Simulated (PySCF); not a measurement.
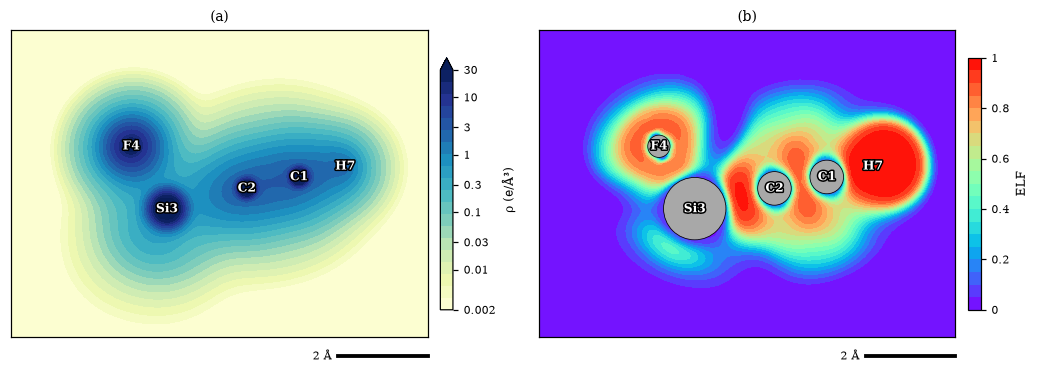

C$_{3}$H$_{5}$FSSi. (a) total electron density; (b) ELF on the plane of atoms C2, Si3 and F4. Grey discs cover the atomic cores in the ELF map.

Geometry: GFN2-xTB.

All numbers below come from PySCF, PBE0/pcSseg-1, SCF density, gas phase, non-relativistic.

| atom | x (Å) | y (Å) | z (Å) |
| --- | --- | --- | --- |
| C | -2.2534 | -0.4976 | 1.5730 |
| C | -1.6838 | -0.3173 | 0.5293 |
| Si | -0.7238 | -0.1029 | -1.0313 |
| F | -0.5744 | 1.4906 | -1.2348 |
| S | 1.2484 | -0.9118 | -0.7979 |
| C | 1.9137 | 0.2478 | 0.4421 |
| H | -2.7690 | -0.6425 | 2.4786 |
| H | -1.3097 | -0.6487 | -2.2302 |
| H | 1.3451 | 0.1631 | 1.3632 |
| H | 2.9460 | -0.0385 | 0.6126 |
| H | 1.8663 | 1.2604 | 0.0543 |

Q: Read the bonding off the picture.

A:
- The section cuts through C, Si, F and H sites.
- C–C (1.20 Å): the density is about 2.8 e/Å³ at the midpoint; the ELF peaks at about 0.85 between the atoms (a short, multiple covalent bond).
- Si–F (1.61 Å): ρ at the midpoint is about 1.1 e/Å³; the ELF peaks at about 0.85 in the valence shell of F, 0.6 Å from its nucleus, and is about 0.55 at the midpoint.
- C–Si (1.84 Å): ρ is about 0.95 e/Å³ halfway; the ELF peaks at about 0.95 between the atoms; a covalent bond.
- C–H (1.05 Å): the density is about 2.2 e/Å³ at the midpoint; the ELF climbs to about 1 towards the hydrogen, as it does in any bond to H: an ordinary covalent bond to hydrogen.
- The ELF also peaks beside F4, away from the bonds: lone-pair regions.

The PBE0/pcSseg-1 NMR shielding run behind this (11 atoms in its input) took 37 s of wall time on one thread of Arm Neoverse N1, with a peak memory of 0.66 GiB. The host was shared with other jobs, which can slow a run.
